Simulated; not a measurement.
# Phonons of CaI₂

A single layer of CaI₂ with a hexagonal cell, 3.5 Å from its lowest to its highest nuclei, a = 4.346 Å in the plane. The plot shows phonons computed with LDA by linear response on a 3 × 3 × 1 mesh of wavevectors (a plane-wave cutoff of 420 eV and 6 × 6 × 1 k-points). The density of states is smoothed a little.

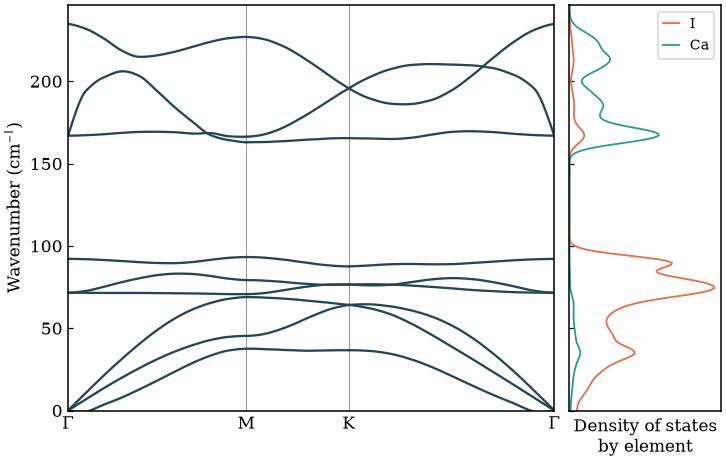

## Exercises

1. How many atoms does the primitive cell hold, judging by the number of branches?
2. What is the highest frequency on the path, in cm⁻¹ and in THz?
3. What is the widest gap in the spectrum on these lines?

## Answers

1. Three: there are 9 branches, three for each atom.
2. 235 cm⁻¹, which is 7.04 THz.
3. It runs from 93.2 to 163 cm⁻¹, with six branches below it.

Under the gap I carries about 95 % of the kinetic energy, over it Ca carries about 90 %.

Measured cost: 4.7 min on 4 threads of Arm Neoverse N1, shared host (DFPT phonons, LDA, CaI2, 3 atoms, k-mesh 6×6×1, cutoff 420 eV, q-mesh 3×3×1).
